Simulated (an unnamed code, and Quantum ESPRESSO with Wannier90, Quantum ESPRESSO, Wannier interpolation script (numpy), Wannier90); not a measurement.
## 2H RuCl2 monolayer in the unnamed code and in Quantum ESPRESSO with Wannier90

The same cell of 2H RuCl2 monolayer goes through two programs. Which numbers are robust?

Main program and level: unnamed code, and Quantum ESPRESSO with Wannier90; PBE with U = 2 eV on Ru, plane waves, spinors with spin–orbit coupling; Wannier interpolation.

**1. The structure**

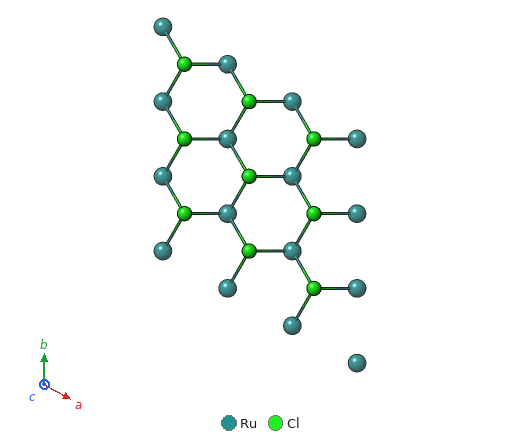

The starting structure, seen from above (ruthenium teal, chlorine green). 3×3×1 cells are drawn. Bonds to atoms that aren't drawn are left out. Some periodic images of atoms are drawn too.

The cell holds 3 atoms: 1 Ru and 2 Cl. Cell: a = 3.160 Å, b = 3.160 Å, c = 16.210 Å, α = 90.0°, β = 90.0°, γ = 120.0°. own sheet built from covalent radii, 13 A of vacuum; start for a relaxation. Vacuum lies along c.

 

**2. Coarse relaxation**

The built sheet is only a guess, so atoms and in-plane cell are relaxed first, cheaply: no spin–orbit coupling and a coarse mesh. The height of the cell is held.

The input, input.yaml:

```yaml
crystal:
  lattice:
    - [3.15952, 0.0, 0.0]
    - [-1.57976, 2.736225, 0.0]
    - [0.0, 0.0, 16.21]
  atoms:
    - { symbol: Ru, position: [0.0, 0.0, 0.5], spin: 2.0 }
    - { symbol: Cl, position: [0.33333333, 0.66666667, 0.5990763] }
    - { symbol: Cl, position: [0.33333333, 0.66666667, 0.4009237] }
magnetization:
  spin_polarized: true
kpoints:
  mp_grid: { grid: [6, 6, 1] }
scf:
  occupations: { method: fermi_dirac, width: 0.05 }
  max_iter: 100
hamiltonian:
  xc: pbe
  hubbard: { sites: [{ species: Ru, l: d, u_eff: 2.0 }] }
relax:
  adjacent_minimum: "off"
  f_tol: 0.05
  max_steps: 40
  cell: { fix: [c, alpha, beta] }
```

Launch:

```console
dft run input.yaml --threads 4 --pin off --max-ram 10240MiB --backend cpu --events-out ev --progress --plain --runs-dir out
```

Numbers of over 12 decimals in the logs are rounded to 6 here.

Log:

```text
Ru: projections on atomic orbitals take those of the free atom [Ar 3d10] 4s2 4p6 4d7 5s1, of charge +0.00 (hamiltonian.pseudopotentials.projection_atoms); the dataset's partial waves leave at most 8.1e-6 of an orbital's norm unspanned inside its sphere
[...]
cell:  # Å, volume = 178.9609 Å³
    - [3.570444, 0, 0.0]
    - [-1.785222, 3.092095, 0.0]
    - [0.0, 0.0, 16.21]
  atoms:
    - { symbol: Ru, position: [3.700743442989876e-17, 3.289549685743083e-17, 0.5] }
    - { symbol: Cl, position: [0.333333, 0.666667, 0.599699] }
    - { symbol: Cl, position: [0.333333, 0.666667, 0.400301] }
[key lines of the parts left out:]
SCF converged after 9 iterations
Magnetization: 3.9985 μB (16.9993 up, 13.0007 down)
Free energy (F): -8036.342435 eV
Fermi energy:    -1.455696 eV
P = ⅓ Tr σ = 0.0355 GPa (0.355 kbar)
```

The job ended after 11 s (4 threads of Arm Neoverse V1, shared host; peak memory 0.46 GiB).

Relaxation path:

```
step  energy less that of the first step (eV)  largest force component (eV/Å)  pressure (GPa)  volume (Å³)
   1                                   0.0000                          2.0804            8.42       140.14
   2                                  -0.6637                          0.2836            2.10       154.47
   3                                  -0.7806                          0.2305            0.85       168.80
   4                                  -0.8030                          0.0653           -0.21       178.03
   5                                  -0.8041                          0.0057            0.01       176.56
  6*                                  -0.8163                          0.0064            0.15       176.56
   7                                  -0.8178                          0.0160            0.04       178.96
  8*                                  -0.8179                          0.0160            0.04       178.96
```

Relaxation steps marked * repeat the geometry before them on a plane-wave basis chosen anew for their cell, so energy and pressure can jump there.

Forces are held to the 12 operations that the run works with; a distortion that breaks them can't arise in this run.

```
cell as run  before  after   change
      a (Å)   3.160  3.570  +13.0 %
      b (Å)   3.160  3.570  +13.0 %
```

The atoms that moved most (Å, along periodic axes as changes of fractional coordinates times the final cell, across vacuum about the mean position):

```
atom     dx     dy      dz  length
 Cl2  0.000  0.000   0.010   0.010
 Cl3  0.000  0.000  -0.010   0.010
```

The relaxed structure:

```xyz
3
Lattice="3.5704 0.0000 0.0000 -1.7852 3.0921 0.0000 0.0000 0.0000 16.2100" Properties=species:S:1:pos:R:3
Ru    0.0000    0.0000    8.1050
Cl    0.0000    2.0614    9.7211
Cl    0.0000    2.0614    6.4889
```

**3. Relaxation**

A finer mesh and a tighter force limit carry the relaxation on; a new start also renews the basis for the changed cell.

input.yaml, the sections that differ from step 2:

```yaml
crystal:
  lattice:
    - [3.5704442185, 0.0, 0.0]
    - [-1.7852221093, 3.092095396, 0.0]
    - [0.0, 0.0, 16.21]
  atoms:
    - { symbol: Ru, position: [0.0, 0.0, 0.5], spin: 2.0 }
    - { symbol: Cl, position: [0.3333333333, 0.6666666667, 0.599699195] }
    - { symbol: Cl, position: [0.3333333333, 0.6666666667, 0.400300805] }
kpoints:
  mp_grid: { grid: [8, 8, 1] }
relax:
  adjacent_minimum: "off"
  f_tol: 0.01
  max_steps: 60
  cell: { fix: [c, alpha, beta] }
# magnetization, scf, hamiltonian: as in step 2
```

Log:

```text
[...]
Crystal: 3 atoms, lattice volume = 178.961 Å³
Basis set: ecut = 420 eV, 3457 PW (Γ), exchange–correlation on 48×48×240 points (8 copies of the dense FFT grid, shifted against one another)
Bands: 20, of which v1, the nominal top of the filled ones, is band 15 counted from 1 (14 counted from 0)
Symmetry: 12 space group operations
[...]
--- Relaxed structure (3 steps of the walk, 3 accepted, 1 SCFs on fresh bases) ---
[...]
cell:  # Å, volume = 178.6915 Å³
    - [3.567756, 2.8845899132498124e-11, 0]
    - [-1.783878, 3.089767, 0]
    - [0, 0, 16.21]
  atoms:
    - { symbol: Ru, position: [0, -2.878355989888598e-17, 0.5] }
    - { symbol: Cl, position: [0.333333, 0.666667, 0.599891] }
    - { symbol: Cl, position: [0.333333, 0.666667, 0.400109] }
[key lines of the parts left out:]
SCF converged after 8 iterations
Magnetization: 3.9996 μB (16.9998 up, 13.0002 down)
Free energy (F): -8036.344113 eV
Fermi energy:    -1.397334 eV
P = ⅓ Tr σ = -0.0078 GPa (-0.078 kbar)
```

Wall time 9.8 s (4 threads); peak memory 0.47 GiB; 36 s of CPU time.

Little changed from the start: no atom moved by 0.005 Å and no cell edge by 0.1 %.

The relaxations use PAW potentials, the runs below norm-conserving ones.

**4. The state with spin–orbit coupling, the unnamed code**

Anomalous and spin Hall currents need spin–orbit coupling here, so the states are spinors from the start. The run fixes the density and the energy scale for the windows of the Wannier step. With the coupling on, the direction of the moments lowers the symmetry and decides which components may be finite. A path through the zone is solved too, as a test for the model.

Starting order: parallel moments, majority spin along (0.00, 0.00, 1.00).

The input, input.yaml:

```yaml
crystal:
  lattice:
    - [3.5677556323, 0.0, 0.0]
    - [-1.7838778162, 3.0897670121, 0.0]
    - [0.0, 0.0, 16.21]
  atoms:
    - { symbol: Ru, position: [0.0, 0.0, 0.5], spin: 2.0, spin_axis: [0.0, 0.0, 1.0] }
    - { symbol: Cl, position: [0.3333333333, 0.6666666667, 0.5998906419] }
    - { symbol: Cl, position: [0.3333333333, 0.6666666667, 0.4001093581] }
kpoints:
  mp_grid: { grid: [7, 7, 1] }
  band_path:
    path:
      - [0.0, 0.0, 0.0]
      - [0.5, 0.0, 0.0]
      - [0.3333333333, 0.3333333333, 0.0]
      - [0.0, 0.0, 0.0]
    npoints: 15
scf:
  occupations: { method: fermi_dirac, width: 0.05 }
  n_extra_bands: 8
  max_iter: 120
hamiltonian:
  xc: pbe
  pseudopotentials: { kind: nc_fr }
  hubbard: { sites: [{ species: Ru, l: d, u_eff: 2.0 }] }
magnetization:
  noncollinear: true
  spin_orbit: true
basis:
  ecutwfc: 910.0
output:
  write_bands: true
  eigenvalues: true
checkpoint:
  write: ck
```

Log:

```text
Warning: basis.ecutwfc = 910 eV is below the records' recommended 1142.878222 eV, and the density's cutoff is lower with it unless basis.ecutrho_ratio is high enough to keep the records' density cutoff: compare with a run at a higher cutoff
[...]
Crystal: 3 atoms, lattice volume = 178.691 Å³
Basis set: ecut = 910 eV, 11149 PW (Γ)
[...]
k-point 0: bands = [... 26 lower, -2.4198, -2.4064, -2.3565, -2.1351, -0.3011, -0.0902, 0.1997, 0.3389, ... 4 higher]
  k-point 1: bands = [... 26 lower, -2.6135, -2.5732, -2.3102, -2.1510, -0.3636, -0.1348, 0.2566, 0.4764, ... 4 higher]
  k-point 2: bands = [... 26 lower, -2.7791, -2.4694, -2.3182, -1.9437, -0.4350, -0.1409, 0.5208, 0.8118, ... 4 higher]
  k-point 11: bands = [... 26 lower, -2.8450, -2.1517, -1.8841, -1.7591, -0.8845, 0.1564, 0.8920, 1.0889, ... 4 higher]
Occupation matrices written to <dir>
[key lines of the parts left out:]
SCF converged after 22 iterations
Magnetization: |M| = 3.9315 μB,  M = (+0.0000, +0.0000, +3.9315) μB
Free energy (F): -3641.543438 eV
Fermi energy:    -1.364047 eV
```

Elapsed: 86 s, on 4 threads; peak memory 2.4 GiB.

Numbers from this step:

```
Fermi energy                      : -1.364 eV
gap, the smaller of mesh and path : 0.365 eV
magnetization                     : 3.931 μB
```

The run ends ferromagnetic, in the typed pattern.

The cutoff lies under the one recommended for these potentials, to save time; total energies need not be converged at it.

**5. Topological invariants**

The run restarts from the converged density, follows the filled states over planes of the zone, and reads parities where the symmetry of the state allows it.

input.yaml, the sections that differ from step 4:

```yaml
kpoints:
  mp_grid: { grid: [7, 7, 1] }
checkpoint:
  read: ck
output:
  topological_invariants: true
# crystal, scf, hamiltonian, magnetization, basis: as in step 4
```

Log:

```text
[...]
Crystal: 3 atoms, lattice volume = 178.691 Å³
Basis set: ecut = 910 eV, 11149 PW (Γ)
Bands: 38, of which v1, the nominal top of the filled ones, is band 30 counted from 1 (29 counted from 0)
Symmetry: 6 space group operations + 6 with time reversal
[...]
k-points: 12 of 49 (time reversal used)
[...]
the run has no time-reversal symmetry; each plane has a Chern number C
  bands 30 and 31 are separated throughout the plane, as estimated from the states at the SCF's k-points
  smallest direct gap kept (no minimum is searched for): 0.3657 eV, known to 2.1e-3 eV, at k = (0.3319, 0.3319, 0.0000) in reciprocal vectors
  plane       C
  k3 = 0      0
[key lines of the parts left out:]
Converged-ψ floor refinement (derivative, response, wavefunction or occupation consumer): ⟨swp⟩=9.4  Hψ=2403  notcnv=0
SCF converged after 3 iterations
Magnetization: |M| = 3.9315 μB,  M = (+0.0000, -0.0000, +3.9315) μB
Free energy (F): -3641.543438 eV
Fermi energy:    -1.364095 eV
```

Run time: 84 s. Hardware: 4 threads; peak memory 2 GiB.

Planes of the zone:

```
normal   place          result
    b3  centre  Chern number 0
```

All planes carry Chern number 0, so the filled bands give no quantised Hall current.

**6. Wannier functions**

The dense sums are done on a tight-binding model made from this coarse mesh. The frozen window covers the Fermi energy, where the model has to be best; the outer window reaches high to give the trial orbitals states to project on.

Trial orbitals: Ru 5s, Ru 4d, Cl 3s and Cl 3p (28 spinor functions). The windows are counted from -1.45 eV, midway between the highest filled and the lowest empty state of the run before: outer to 11.1 eV above it, frozen to 3.1 eV.

Edit input.yaml of step 5 so:

```diff
@@ -26,3 +26,12 @@
   read: ck
+  post_process_only: true
 output:
-  topological_invariants: true
+  wannier:
+    kmesh: [5, 5, 1]
+    projections:
+      - { species: Ru, l: s, shell: 5 }
+      - { species: Ru, l: d, shell: 4 }
+      - { species: Cl, l: s, shell: 3 }
+      - { species: Cl, l: p, shell: 3 }
+    seedname: w
+    disentanglement: { window: [-17.18, 9.61], frozen_window: [-17.18, 1.66] }
```

Log:

```text
[...]
davidson cushion auto → off  (block headroom 8 ≥ Hubbard manifold empty extent 3; pin scf.eigensolver.cushion to override)
Crystal: 3 atoms, lattice volume = 178.691 Å³
Basis set: ecut = 910 eV, 11149 PW (Γ)
Bands: 38, of which v1, the nominal top of the filled ones, is band 30 counted from 1 (29 counted from 0)
Symmetry: 6 space group operations + 6 with time reversal
[...]
--- Band table (eV; the first three rows and the last of 12) ---
  k-point 0: bands = [... 26 lower, -2.4198, -2.4064, -2.3565, -2.1351, -0.3011, -0.0902, 0.1997, 0.3389, ... 4 higher]
  k-point 1: bands = [... 26 lower, -2.6135, -2.5732, -2.3102, -2.1510, -0.3636, -0.1348, 0.2566, 0.4764, ... 4 higher]
  k-point 2: bands = [... 26 lower, -2.7791, -2.4694, -2.3182, -1.9437, -0.4350, -0.1409, 0.5208, 0.8118, ... 4 higher]
  k-point 11: bands = [... 26 lower, -2.8450, -2.1517, -1.8841, -1.7591, -0.8845, 0.1564, 0.8920, 1.0889, ... 4 higher]
[key lines of the parts left out:]
Magnetization: |M| = 3.9315 μB,  M = (+0.0000, -0.0000, +3.9315) μB
Free energy (F): -3641.543438 eV
Fermi energy:    -1.364047 eV
```

The job ended after 71 s (4 threads; peak memory 1.8 GiB).

The run warns that some states missed the solver's threshold; the test on the path below shows whether that reached the model.

The run wrote the overlaps, projections and energies for the next step.

[end of part 1 of 3]

[Logs and program files are shortened in this print: banners, set-up blocks, solver, clock and traceback lines can be left out without a mark of their own.]

[Logs are printed without paths, hosts, clocks, repeated set-up lines and the standing remarks that a program may print on its own settings, such as how far it seeks lower states.]

[Hosts, paths, dates, database ids (printed as entryN), source tags and the programs' standing remarks are cut or masked in the printed files.]

[Where a cell is said to come from a database of computed structures, the database is the Materials Project.]

[Lattice constants of own cells that a recipe calls measured were typed without a cited source.]

[This study's Quantum ESPRESSO runs used version 7.5.]
